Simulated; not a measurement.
**ScWAs$_{3}$: geometry relaxation (part 1 of 2)**

- system: ScWAs$_{3}$ (Cmmm, 10 atoms in the cell)
- method: DFT, r2SCAN+rVV10, plane waves, PAW

The structure was built on a prototype by a generator; it need not be a known phase. The run did not end well. The geometry comes from this level: PBEsol. Figures and captions count atoms from 1; the log counts them from 0 in places.

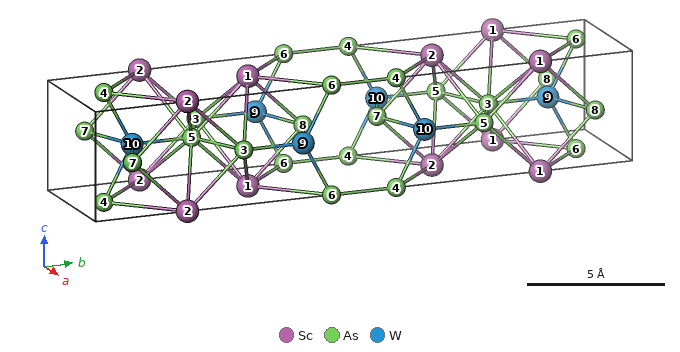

Figure 1. The input geometry (ball-and-stick view of the cell 2 times as large as that of the calculation, set on its symmetry axes, seen slightly off an axis; atoms are numbered from 1 in the order of the input). An atom can appear more than once, as a periodic image.

## Input
```yaml
crystal:
  lattice:
    - [2.2901359217, -10.6836633632, 0.0]
    - [2.2901359217, 10.6836633632, 0.0]
    - [0.0, 0.0, 4.191663968]
  atoms:
    - { symbol: Sc, position: [0.1713625175, 0.8286374825, 0.0] }
    - { symbol: Sc, position: [0.8286374825, 0.1713625175, 0.0] }
    - { symbol: As, position: [0.7236119412, 0.2763880588, 0.5] }
    - { symbol: As, position: [0.4396985871, 0.5603014129, 0.0] }
    - { symbol: As, position: [0.2763880588, 0.7236119412, 0.5] }
    - { symbol: As, position: [0.5603014129, 0.4396985871, 0.0] }
    - { symbol: As, position: [0.9308812081, 0.0691187919, 0.5] }
    - { symbol: As, position: [0.0691187919, 0.9308812081, 0.5] }
    - { symbol: W, position: [0.6128192578, 0.3871807422, 0.5] }
    - { symbol: W, position: [0.3871807422, 0.6128192578, 0.5] }
kpoints:
  mp_grid: { grid: [6, 6, 6] }
hamiltonian:
  xc: r2scan
  dispersion: rvv10
scf:
  occupations: { method: fermi_dirac, width: 0.03 }
relax:
  f_tol: 0.01
  cell: {}
  max_steps: 120
```

Run on 4 threads of Arm Neoverse V1, 24 GiB of memory available, shared host.

Command:
```bash
dft run input.yaml --threads 4 --pin off --max-ram 4608MiB --backend cpu --events-out ev --progress --plain --runs-dir out
```

## Log
```
basis.fft_grid_basis auto: the FFT boxes are laid along the combinations [[1, 1, 0], [0, 1, 0], [0, 0, 1]] of the cell's own vectors, 4.580, 10.926 and 4.192 Å long. The dense box has 40×90×36 points. Along the cell's own vectors, as sized, it would have 90×90×36, 2.25 times as many. Of the 8 symmetry operations that the crystal satisfies within crystal.symmetry.tolerance (time reversal apart; of a slab, those that keep its plane) the dense box along the cell's own vectors carries 8, and the one as laid loses 4 of those. basis.fft_grid_basis: typed keeps the cell's own vectors: state it where this run's energies or levels are differenced outside the engine with another run's, or held beside a run that keeps those vectors.
Engine: dft, aarch64-unknown-linux-gnu
Pseudopotentials: kind: paw
Pseudopotential: Sc, paw, valence charge 11, recommended cutoff 500 eV (meta_gga), Sc.paw
Pseudopotential: As, paw, valence charge 15, recommended cutoff 500 eV (meta_gga), As.paw
Pseudopotential: W, paw, valence charge 14, recommended cutoff 500 eV (meta_gga), W.paw
Functional definition: r2SCAN+rVV10
  parameter k0 = 0.174
  parameter k1 = 0.065
  parameter a1 = 4.9479
  exchange = r2scan_x(k0 = k0, k1 = k1, a1 = a1)
  correlation = r2scan_c + rvv10(11.95, 0.0093)
Crystal: 10 atoms, lattice volume = 205.115 Å³
Basis set: ecut = 500 eV, 5221 PW (Γ), FFT grids on a1+a2, a2, a3, exchange–correlation on 160×360×144 points (64 copies of the dense FFT grid, shifted against one another)
Bands: 84, of which v1, the nominal top of the filled ones, is band 70 counted from 1 (69 counted from 0)
Symmetry: 8 space group operations
Space group: Cmmm (ITA 65), of the structure as read, at distance tolerance 5.9e-5 Å
k-points: 52 of 216
Non-local potential: Sc, projectors of the file, l = 0: 3, l = 1: 2, l = 2: 3, l = 3: 1
Non-local potential: As, projectors of the file, l = 0: 2, l = 1: 2, l = 2: 3, l = 3: 1
Non-local potential: W, projectors of the file, l = 0: 3, l = 1: 2, l = 2: 2, l = 3: 1
PAW form: soft (Blöchl's): semilocal exchange-correlation on the pseudo side does not see the compensation charge
rVV10 density: all electrons in the spheres
PAW frozen core: Sc, regenerated for the run's functional (the file was generated under x = pbe(κ = 0.804, μ = 0.2195149727645171), c = pbe(β = 0.06672455060314922))
PAW frozen core: As, regenerated for the run's functional (the file was generated under x = pbe(κ = 0.804, μ = 0.2195149727645171), c = pbe(β = 0.06672455060314922))
PAW frozen core: W, regenerated for the run's functional (the file was generated under x = pbe(κ = 0.804, μ = 0.2195149727645171), c = pbe(β = 0.06672455060314922))
PAW one-centre angular grid: Sc, 590 points (default); XC on 160 Gauss nodes
PAW one-centre angular grid: As, 590 points (default); XC on 160 Gauss nodes
PAW one-centre angular grid: W, 590 points (default); XC on 160 Gauss nodes
Initial density: superposition of atomic densities (neutral atoms: chi_scale 0, normalization atom), corrected by the library's trained network
Initial wavefunctions: pseudopotential atomic-orbital guess
Functional: x = r2scan, c = r2scan + rvv10(b = 11.95, C = 0.0093); τ floored in thin density (d = 2e-4 eV/Å³)
SCF iter   1: F=—  HF=-54249.650043 eV  |F-HF|=—  |Δ(HF+E_count)|=         —  Δρ=1.08e-2  dr2=3.76e-1  dr2_τ=1.51e-1  ethr=1.77e-3  ⟨swp⟩=6.0  Hψ=14361  notcnv=0  defer=42
preconditioner: auto → Kerker (q_TF=auto, 2.560 Å⁻¹)  [metal: Δε(μ)=0.009 eV  Ē_g=7.349 eV  σ=0.030 eV  W_gap=0.08  n_scr=62 (ndim 8)  ℏωp=18.0 eV  f_vac=0.007  D(μ)=6.49/eV (n_scr^D=50)]
SCF iter   2: F=—  HF=-54249.733759 eV  |F-HF|=—  |Δ(HF+E_count)|=   8.37e-2  Δρ=4.36e-3  dr2=6.50e-2  dr2_τ=8.76e-3  ethr=2.69e-4  ⟨swp⟩=3.3  Hψ=7626  notcnv=0  defer=274
SCF iter   3: F=—  HF=-54249.737768 eV  |F-HF|=—  |Δ(HF+E_count)|=   4.01e-3  Δρ=2.76e-3  dr2=3.12e-2  dr2_τ=6.17e-4  ethr=4.65e-5  ⟨swp⟩=2.0  Hψ=4545  notcnv=0  defer=274
SCF iter   4: F=—  HF=-54249.738986 eV  |F-HF|=—  |Δ(HF+E_count)|=   1.22e-3  Δρ=8.01e-4  dr2=3.19e-3  dr2_τ=3.70e-4  ethr=2.23e-5  ⟨swp⟩=2.1  Hψ=5571  notcnv=0  defer=274
SCF iter   5: F=—  HF=-54249.738563 eV  |F-HF|=—  |Δ(HF+E_count)|=   4.23e-4  Δρ=4.26e-4  dr2=6.81e-4  dr2_τ=1.04e-5  ethr=2.28e-6  ⟨swp⟩=2.0  Hψ=7221  notcnv=0  defer=274
SCF iter   6: F=—  HF=-54249.738576 eV  |F-HF|=—  |Δ(HF+E_count)|=   1.28e-5  Δρ=1.41e-4  dr2=8.36e-5  dr2_τ=3.08e-6  ethr=4.87e-7  ⟨swp⟩=2.2  Hψ=7230  notcnv=0  defer=274
SCF iter   7: F=—  HF=-54249.738647 eV  |F-HF|=—  |Δ(HF+E_count)|=   7.10e-5  Δρ=5.99e-5  dr2=9.32e-6  dr2_τ=4.11e-7  ethr=5.97e-8  ⟨swp⟩=2.0  Hψ=7457  notcnv=0  defer=274
SCF iter   8: F=—  HF=-54249.738650 eV  |F-HF|=—  |Δ(HF+E_count)|=   3.10e-6  Δρ=1.76e-5  dr2=1.22e-6  dr2_τ=2.32e-8  ethr=6.66e-9  ⟨swp⟩=2.0  Hψ=6472  notcnv=0  defer=274
SCF iter   9: F=—  HF=-54249.738650 eV  |F-HF|=—  |Δ(HF+E_count)|=   2.88e-7  Δρ=5.64e-6  dr2=1.15e-7  dr2_τ=3.19e-9  ethr=8.71e-10  ⟨swp⟩=2.9  Hψ=7510  notcnv=0  defer=274
SCF iter  10: F=-54249.738650 eV  HF=-54249.738650 eV  |F-HF|=2.32e-8  |Δ(HF+E_count)|=   1.04e-9  Δρ=2.41e-6  dr2=2.50e-8  dr2_τ=3.62e-10  ethr=7.14e-11  ⟨swp⟩=4.0  Hψ=12994  notcnv=0
SCF 1 converged in 10 iterations: F = -54249.738650 eV  dr2 = 2.50e-8
  greatest PAW one-centre occupation: 0.999 electrons in one spin orbital (limit 2), on the As atom at site 5 (counted from 0), in its partial waves of l = 2
relax step   1: F+E_penalty+E_count = -54249.73865023 eV  Δ(F+E_penalty+E_count) = +0.000e0 eV  max|allowed force component| = 1.481e-1 eV/Å  Δτ_max = 0.0000 Å  P = +0.984 GPa  Ω = 205.115 Å³  (10 SCF iters, dr2 threshold 1.00e-7 eV, accepted)
Crystal: 10 atoms, lattice volume = 209.499 Å³
Basis set: ecut = 500 eV, 5341 PW (Γ), FFT grids on a1+a2, a2, a3, exchange–correlation on 160×360×144 points (64 copies of the dense FFT grid, shifted against one another)
rVV10 density: all electrons in the spheres
Initial density: handed on by an earlier stage of this run
Initial wavefunctions: those handed on with the density
iter 1 solved again at ethr=7.31e-5 eV; its pass at ethr=3.10e-3 eV (dr2=1.02e-1 eV) is discarded
SCF iter   1: F=—  HF=-54249.694849 eV  |F-HF|=—  |Δ(HF+E_count)|=         —  Δρ=3.81e-3  dr2=1.04e-1  dr2_τ=1.31e-1  ethr=7.31e-5  ⟨swp⟩=2.5  Hψ=18285  notcnv=0
preconditioner: auto → Kerker (q_TF=auto, 2.551 Å⁻¹)  [metal: Δε(μ)=0.012 eV  Ē_g=7.161 eV  σ=0.030 eV  W_gap=0.10  n_scr=62 (ndim 8)  ℏωp=17.8 eV  f_vac=0.009  D(μ)=8.49/eV (n_scr^D=64)]
SCF iter   2: F=—  HF=-54249.767744 eV  |F-HF|=—  |Δ(HF+E_count)|=   7.29e-2  Δρ=1.55e-3  dr2=2.42e-2  dr2_τ=1.70e-3  ethr=7.31e-5  ⟨swp⟩=3.2  Hψ=6630  notcnv=0
SCF iter   3: F=—  HF=-54249.767152 eV  |F-HF|=—  |Δ(HF+E_count)|=   5.92e-4  Δρ=9.14e-4  dr2=6.95e-3  dr2_τ=3.75e-4  ethr=1.73e-5  ⟨swp⟩=1.9  Hψ=4682  notcnv=0
SCF iter   4: F=—  HF=-54249.766897 eV  |F-HF|=—  |Δ(HF+E_count)|=   2.55e-4  Δρ=3.39e-4  dr2=1.48e-3  dr2_τ=1.92e-5  ethr=4.96e-6  ⟨swp⟩=2.0  Hψ=5409  notcnv=0  defer=1
SCF iter   5: F=—  HF=-54249.766843 eV  |F-HF|=—  |Δ(HF+E_count)|=   5.42e-5  Δρ=1.68e-4  dr2=1.29e-4  dr2_τ=1.23e-6  ethr=1.05e-6  ⟨swp⟩=2.0  Hψ=5127  notcnv=0  defer=1
SCF iter   6: F=—  HF=-54249.766926 eV  |F-HF|=—  |Δ(HF+E_count)|=   8.35e-5  Δρ=4.37e-5  dr2=1.49e-5  dr2_τ=6.75e-7  ethr=9.19e-8  ⟨swp⟩=2.0  Hψ=5308  notcnv=0  defer=1
SCF iter   7: F=—  HF=-54249.766926 eV  |F-HF|=—  |Δ(HF+E_count)|=   7.34e-7  Δρ=2.39e-5  dr2=2.08e-6  dr2_τ=2.45e-8  ethr=1.06e-8  ⟨swp⟩=2.0  Hψ=7177  notcnv=0  defer=1
SCF iter   8: F=-54249.766926 eV  HF=-54249.766926 eV  |F-HF|=1.19e-7  |Δ(HF+E_count)|=   6.11e-8  Δρ=9.71e-6  dr2=3.48e-7  dr2_τ=2.46e-8  ethr=7.14e-10  ⟨swp⟩=4.0  Hψ=13165  notcnv=0
SCF 2 converged in 8 iterations: F = -54249.766926 eV  dr2 = 3.48e-7
[... from here on the iterations of each SCF are left out, up to the last one ...]
relax step   2: F+E_penalty+E_count = -54249.76692551 eV  Δ(F+E_penalty+E_count) = -2.828e-2 eV  max|allowed force component| = 2.147e-1 eV/Å  Δτ_max = 0.0386 Å  P = -0.431 GPa  Ω = 209.499 Å³  energy of the carried Pulay correction = -1.243e-3 eV  (8 SCF iters, dr2 threshold 1.00e-6 eV, accepted)
Crystal: 10 atoms, lattice volume = 211.317 Å³
Basis set: ecut = 500 eV, 5389 PW (Γ), FFT grids on a1+a2, a2, a3, exchange–correlation on 160×360×144 points (64 copies of the dense FFT grid, shifted against one another)
rVV10 density: all electrons in the spheres
preconditioner: auto → LDOS  [metal: Δε(μ)=0.013 eV  Ē_g=7.119 eV  σ=0.030 eV  W_gap=0.11  n_scr=62 (ndim 8)  ℏωp=17.7 eV  f_vac=0.013  D(μ)=7.79/eV (n_scr^D=62)  β→1.0]
SCF 3 converged in 6 iterations: F = -54249.792779 eV  dr2 = 2.79e-7
relax step   3: F+E_penalty+E_count = -54249.79277874 eV  Δ(F+E_penalty+E_count) = -2.585e-2 eV  max|allowed force component| = 2.382e-1 eV/Å  Δτ_max = 0.0627 Å  P = -0.334 GPa  Ω = 211.317 Å³  energy of the carried Pulay correction = -1.750e-3 eV  (6 SCF iters, dr2 threshold 1.00e-6 eV, accepted)
Crystal: 10 atoms, lattice volume = 216.507 Å³
Basis set: ecut = 500 eV, 5477 PW (Γ), FFT grids on a1+a2, a2, a3, exchange–correlation on 160×360×144 points (64 copies of the dense FFT grid, shifted against one another)
rVV10 density: all electrons in the spheres
preconditioner: auto → LDOS  [metal: Δε(μ)=0.001 eV  Ē_g=7.039 eV  σ=0.030 eV  W_gap=0.01  n_scr=62 (ndim 8)  ℏωp=17.5 eV  f_vac=0.033  D(μ)=6.03/eV (n_scr^D=44)  β→1.0]
SCF 4 converged in 7 iterations: F = -54249.842537 eV  dr2 = 4.47e-7
relax step   4: F+E_penalty+E_count = -54249.84253743 eV  Δ(F+E_penalty+E_count) = -4.976e-2 eV  max|allowed force component| = 5.025e-1 eV/Å  Δτ_max = 0.1963 Å  P = -0.070 GPa  Ω = 216.507 Å³  energy of the carried Pulay correction = -3.176e-3 eV  (7 SCF iters, dr2 threshold 1.00e-6 eV, accepted)
Crystal: 10 atoms, lattice volume = 219.496 Å³
Basis set: ecut = 500 eV, 5577 PW (Γ), FFT grids on a1+a2, a2, a3, exchange–correlation on 160×360×144 points (64 copies of the dense FFT grid, shifted against one another)
rVV10 density: all electrons in the spheres
preconditioner: auto → LDOS  [metal: Δε(μ)=0.014 eV  Ē_g=7.012 eV  σ=0.030 eV  W_gap=0.11  n_scr=62 (ndim 8)  ℏωp=17.4 eV  f_vac=0.051  D(μ)=5.22/eV (n_scr^D=36)  β→1.0]
SCF 5 converged in 7 iterations: F = -54249.908808 eV  dr2 = 1.03e-7
relax step   5: F+E_penalty+E_count = -54249.90880798 eV  Δ(F+E_penalty+E_count) = -6.627e-2 eV  max|allowed force component| = 5.862e-1 eV/Å  Δτ_max = 0.1960 Å  P = +0.473 GPa  Ω = 219.496 Å³  energy of the carried Pulay correction = -3.981e-3 eV  (7 SCF iters, dr2 threshold 1.00e-6 eV, accepted)
Crystal: 10 atoms, lattice volume = 221.016 Å³
Basis set: ecut = 500 eV, 5609 PW (Γ), FFT grids on a1+a2, a2, a3, exchange–correlation on 160×360×144 points (64 copies of the dense FFT grid, shifted against one another)
rVV10 density: all electrons in the spheres
preconditioner: auto → LDOS  [metal: Δε(μ)=0.002 eV  Ē_g=7.028 eV  σ=0.030 eV  W_gap=0.02  n_scr=62 (ndim 8)  ℏωp=17.3 eV  f_vac=0.071  D(μ)=3.77/eV (n_scr^D=20)  β→1.0]
SCF 6 converged in 7 iterations: F = -54250.068026 eV  dr2 = 3.18e-7
relax step   6: F+E_penalty+E_count = -54250.06802613 eV  Δ(F+E_penalty+E_count) = -1.592e-1 eV  max|allowed force component| = 5.995e-1 eV/Å  Δτ_max = 0.1950 Å  P = +0.961 GPa  Ω = 221.016 Å³  energy of the carried Pulay correction = -4.386e-3 eV  (7 SCF iters, dr2 threshold 1.00e-6 eV, accepted)
Crystal: 10 atoms, lattice volume = 221.141 Å³
Basis set: ecut = 500 eV, 5643 PW (Γ), FFT grids on a1+a2, a2, a3, exchange–correlation on 160×360×144 points (64 copies of the dense FFT grid, shifted against one another)
rVV10 density: all electrons in the spheres
preconditioner: auto → LDOS  [metal: Δε(μ)=0.010 eV  Ē_g=7.005 eV  σ=0.030 eV  W_gap=0.08  n_scr=62 (ndim 8)  ℏωp=17.3 eV  f_vac=0.081  D(μ)=5.96/eV (n_scr^D=44)  β→1.0]
SCF 7 converged in 8 iterations: F = -54250.363499 eV  dr2 = 1.51e-7
relax step   7: F+E_penalty+E_count = -54250.36349853 eV  Δ(F+E_penalty+E_count) = -2.955e-1 eV  max|allowed force component| = 6.398e-1 eV/Å  Δτ_max = 0.1955 Å  P = +0.535 GPa  Ω = 221.141 Å³  energy of the carried Pulay correction = -4.419e-3 eV  (8 SCF iters, dr2 threshold 1.00e-6 eV, accepted)
Crystal: 10 atoms, lattice volume = 217.630 Å³
Basis set: ecut = 500 eV, 5533 PW (Γ), FFT grids on a1+a2, a2, a3, exchange–correlation on 160×360×144 points (64 copies of the dense FFT grid, shifted against one another)
rVV10 density: all electrons in the spheres
preconditioner: auto → LDOS  [metal: Δε(μ)=0.018 eV  Ē_g=7.133 eV  σ=0.030 eV  W_gap=0.15  n_scr=62 (ndim 8)  ℏωp=17.4 eV  f_vac=0.072  D(μ)=5.03/eV (n_scr^D=28)  β→1.0]
SCF 8 converged in 7 iterations: F = -54250.559454 eV  dr2 = 9.82e-7
relax step   8: F+E_penalty+E_count = -54250.55945446 eV  Δ(F+E_penalty+E_count) = -1.960e-1 eV  max|allowed force component| = 6.914e-1 eV/Å  Δτ_max = 0.1965 Å  P = +0.188 GPa  Ω = 217.630 Å³  energy of the carried Pulay correction = -3.480e-3 eV  (7 SCF iters, dr2 threshold 1.00e-6 eV, accepted)
Crystal: 10 atoms, lattice volume = 212.215 Å³
Basis set: ecut = 500 eV, 5367 PW (Γ), FFT grids on a1+a2, a2, a3, exchange–correlation on 160×360×144 points (64 copies of the dense FFT grid, shifted against one another)
rVV10 density: all electrons in the spheres
preconditioner: auto → LDOS  [metal: Δε(μ)=0.008 eV  Ē_g=7.316 eV  σ=0.030 eV  W_gap=0.07  n_scr=62 (ndim 8)  ℏωp=17.7 eV  f_vac=0.055  D(μ)=6.28/eV (n_scr^D=54)  β→1.0]
SCF 9 converged in 8 iterations: F = -54250.787556 eV  dr2 = 1.61e-7
relax step   9: F+E_penalty+E_count = -54250.78755618 eV  Δ(F+E_penalty+E_count) = -2.281e-1 eV  max|allowed force component| = 8.204e-1 eV/Å  Δτ_max = 0.1938 Å  P = -0.008 GPa  Ω = 212.215 Å³  energy of the carried Pulay correction = -1.999e-3 eV  (8 SCF iters, dr2 threshold 1.00e-6 eV, accepted)
Crystal: 10 atoms, lattice volume = 213.835 Å³
Basis set: ecut = 500 eV, 5415 PW (Γ), FFT grids on a1+a2, a2, a3, exchange–correlation on 160×360×144 points (64 copies of the dense FFT grid, shifted against one another)
rVV10 density: all electrons in the spheres
preconditioner: auto → LDOS  [metal: Δε(μ)=0.034 eV  Ē_g=7.133 eV  σ=0.030 eV  W_gap=0.28  n_scr=64 (ndim 8)  ℏωp=17.6 eV  f_vac=0.070  D(μ)=4.87/eV (n_scr^D=24)  β→1.0]
SCF 10 converged in 8 iterations: F = -54250.176331 eV  dr2 = 2.31e-7
relax step  10: F+E_penalty+E_count = -54250.17633053 eV  Δ(F+E_penalty+E_count) = +6.112e-1 eV  max|allowed force component| = 1.354e0 eV/Å  Δτ_max = 0.1575 Å  P = -0.580 GPa  Ω = 213.835 Å³  energy of the carried Pulay correction = -2.446e-3 eV  (8 SCF iters, dr2 threshold 1.00e-6 eV, rejected (line search))
Crystal: 10 atoms, lattice volume = 212.271 Å³
Basis set: ecut = 500 eV, 5355 PW (Γ), FFT grids on a1+a2, a2, a3, exchange–correlation on 160×360×144 points (64 copies of the dense FFT grid, shifted against one another)
rVV10 density: all electrons in the spheres
preconditioner: auto → LDOS  [metal: Δε(μ)=0.047 eV  Ē_g=7.223 eV  σ=0.030 eV  W_gap=0.37  n_scr=62 (ndim 8)  ℏωp=17.7 eV  f_vac=0.062  D(μ)=3.35/eV (n_scr^D=14)  β→1.0]
SCF 11 converged in 11 iterations: F = -54250.888470 eV  dr2 = 5.05e-11
relax step  11: F+E_penalty+E_count = -54250.88847002 eV  Δ(F+E_penalty+E_count) = -1.009e-1 eV  max|allowed force component| = 5.751e-1 eV/Å  Δτ_max = 0.0536 Å  P = -0.600 GPa  Ω = 212.271 Å³  energy of the carried Pulay correction = -2.015e-3 eV  (11 SCF iters, accepted)
Crystal: 10 atoms, lattice volume = 208.852 Å³
Basis set: ecut = 500 eV, 5303 PW (Γ), FFT grids on a1+a2, a2, a3, exchange–correlation on 160×360×144 points (64 copies of the dense FFT grid, shifted against one another)
rVV10 density: all electrons in the spheres
preconditioner: auto → LDOS  [metal: Δε(μ)=0.015 eV  Ē_g=7.312 eV  σ=0.030 eV  W_gap=0.12  n_scr=62 (ndim 8)  ℏωp=17.8 eV  f_vac=0.063  D(μ)=5.08/eV (n_scr^D=28)  β→1.0]
SCF 12 converged in 6 iterations: F = -54250.886229 eV  dr2 = 9.63e-7
relax step  12: F+E_penalty+E_count = -54250.88622913 eV  Δ(F+E_penalty+E_count) = +2.241e-3 eV  max|allowed force component| = 5.087e-1 eV/Å  Δτ_max = 0.0584 Å  P = +0.249 GPa  Ω = 208.852 Å³  energy of the carried Pulay correction = -1.061e-3 eV  (6 SCF iters, dr2 threshold 1.00e-6 eV, rejected (line search))
Crystal: 10 atoms, lattice volume = 210.398 Å³
Basis set: ecut = 500 eV, 5311 PW (Γ), FFT grids on a1+a2, a2, a3, exchange–correlation on 160×360×144 points (64 copies of the dense FFT grid, shifted against one another)
rVV10 density: all electrons in the spheres
iter 1 solved again at ethr=1.50e-4 eV; its pass at ethr=3.10e-3 eV (dr2=2.09e-1 eV) is discarded
SCF iter   1: F=—  HF=-54250.833742 eV  |F-HF|=—  |Δ(HF+E_count)|=         —  Δρ=3.64e-3  dr2=2.12e-1  dr2_τ=1.98e-1  ethr=1.50e-4  ⟨swp⟩=2.3  Hψ=18197  notcnv=0
preconditioner: auto → LDOS  [metal: Δε(μ)=0.004 eV  Ē_g=7.344 eV  σ=0.030 eV  W_gap=0.03  n_scr=62 (ndim 8)  ℏωp=17.7 eV  f_vac=0.062  D(μ)=6.34/eV (n_scr^D=54)  β→1.0]
SCF iter   2: F=—  HF=-54250.916199 eV  |F-HF|=—  |Δ(HF+E_count)|=   8.25e-2  Δρ=1.54e-3  dr2=6.53e-3  dr2_τ=1.66e-3  ethr=1.50e-4  ⟨swp⟩=3.4  Hψ=6383  notcnv=0
SCF iter   3: F=—  HF=-54250.916293 eV  |F-HF|=—  |Δ(HF+E_count)|=   9.41e-5  Δρ=5.62e-4  dr2=2.43e-3  dr2_τ=6.29e-5  ethr=4.66e-6  ⟨swp⟩=2.0  Hψ=8538  notcnv=0
SCF iter   4: F=—  HF=-54250.916057 eV  |F-HF|=—  |Δ(HF+E_count)|=   2.36e-4  Δρ=1.85e-4  dr2=2.58e-4  dr2_τ=5.10e-6  ethr=1.73e-6  ⟨swp⟩=2.0  Hψ=7600  notcnv=0
SCF iter   5: F=—  HF=-54250.916038 eV  |F-HF|=—  |Δ(HF+E_count)|=   1.85e-5  Δρ=4.88e-5  dr2=1.08e-5  dr2_τ=4.01e-7  ethr=1.85e-7  ⟨swp⟩=2.0  Hψ=5210  notcnv=0
SCF iter   6: F=—  HF=-54250.916118 eV  |F-HF|=—  |Δ(HF+E_count)|=   7.95e-5  Δρ=1.77e-5  dr2=1.26e-6  dr2_τ=2.42e-8  ethr=7.71e-9  ⟨swp⟩=2.0  Hψ=7676  notcnv=0
SCF iter   7: F=—  HF=-54250.916118 eV  |F-HF|=—  |Δ(HF+E_count)|=   1.50e-7  Δρ=4.93e-6  dr2=5.82e-8  dr2_τ=6.47e-9  ethr=9.03e-10  ⟨swp⟩=2.1  Hψ=7192  notcnv=0
SCF iter   8: F=—  HF=-54250.916118 eV  |F-HF|=—  |Δ(HF+E_count)|=   1.31e-8  Δρ=1.37e-6  dr2=3.15e-9  dr2_τ=2.80e-10  ethr=4.16e-11  ⟨swp⟩=2.0  Hψ=7672  notcnv=0
SCF iter   9: F=—  HF=-54250.916118 eV  |F-HF|=—  |Δ(HF+E_count)|=   2.74e-9  Δρ=4.19e-7  dr2=3.41e-10  dr2_τ=1.16e-11  ethr=2.25e-12  ⟨swp⟩=2.0  Hψ=7524  notcnv=0
SCF iter  10: F=-54250.916118 eV  HF=-54250.916118 eV  |F-HF|=7.28e-12  |Δ(HF+E_count)|=  5.17e-10  Δρ=1.19e-7  dr2=3.31e-11  dr2_τ=1.53e-12  ethr=1.00e-12  ⟨swp⟩=5.0  Hψ=16413  notcnv=0
SCF 13 converged in 10 iterations: F = -54250.916118 eV  dr2 = 3.31e-11
relax step  13: F+E_penalty+E_count = -54250.91611805 eV  Δ(F+E_penalty+E_count) = -2.765e-2 eV  max|allowed force component| = 6.589e-2 eV/Å  Δτ_max = 0.0362 Å  P = +0.028 GPa  Ω = 210.398 Å³  energy of the carried Pulay correction = -1.494e-3 eV  (10 SCF iters, accepted)
```

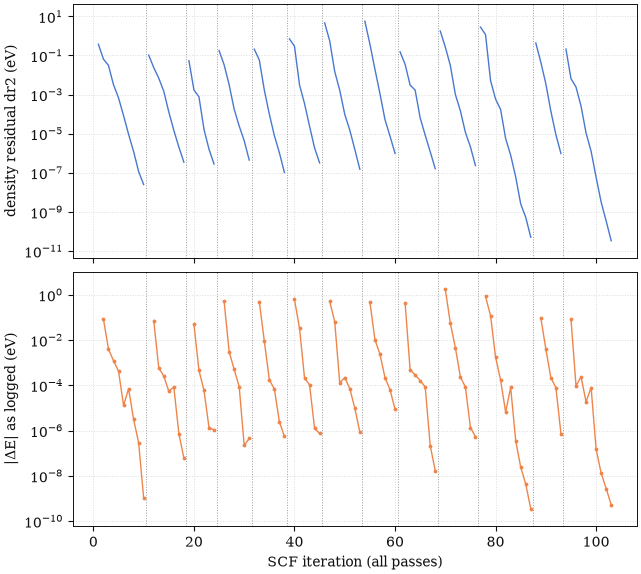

Figure 2. Convergence of the self-consistent field: density residual dr2 and size of the energy change against the SCF iteration. The dotted lines part the SCF passes of the relaxation: geometry steps, rejected trials and re-solves on a re-selected basis. The 13 passes take 6 to 11 iterations each, 103 in all.

The r2SCAN+rVV10 relaxation behind this (10 atoms in its input) was stopped at its time limit after 7.6 min of wall time on 4 threads of Arm Neoverse V1. The machine was shared, and the program was a development build.
